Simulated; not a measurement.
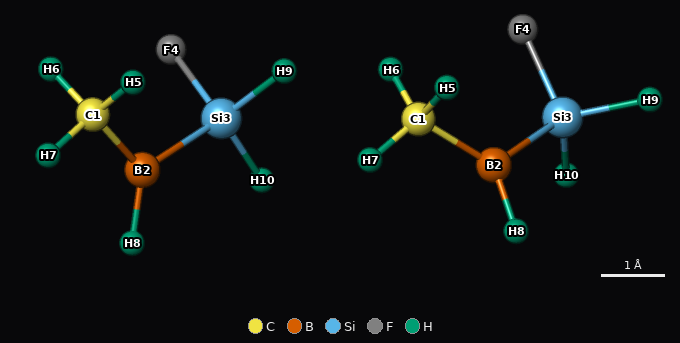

Two geometries of CH6BFSi, drawn at one scale. One is the start of a relaxation, the other its converged end. A ball-and-stick model, seen from a free direction.

Computed with RKS PBE0-D4/def2-SVP. Set-up: no spin polarisation; force threshold 0.02 eV/Å; at most 50 steps.

**Which of the two is the end point?**

The right one is the relaxed one. The run was meant to prepare an end point of a later path (hydrogen shift) calculation, from a guessed geometry; whether the relaxed structure still is that end point isn't judged here. The largest move after the best rigid fit is that of H8, 1.06 Å. Largest moves by element: H 1.06 Å, F 0.60 Å, B 0.30 Å, C 0.26 Å, Si 0.10 Å. Some distances before and after: Si3–F4 1.758 → 1.638 Å, B2–Si3 1.913 → 2.011 Å, C1–H7 1.151 → 1.101 Å, Si3–H10 1.469 → 1.498 Å. Among the angles between lasting bonds that change: B2–C1–H5 112.5° → 102.3°, H6–C1–H7 104.1° → 111.1°, B2–C1–H7 109.3° → 114.8°. Among other motions, groups turn about B2–Si3 by about 60°, C1–B2 by about 40°. The energy falls by 13.5 kcal/mol in 14 accepted moves (15 points after the start). The largest force component goes from 2.9 to 0.017 eV/Å. The line search rejected the trial step at point 10 of the run, counted from 0. The run took 25 s on 2 threads of Intel(R) Xeon(R) Platinum 8488C (Sapphire Rapids), with other jobs on the host, peak memory 0.19 GiB.
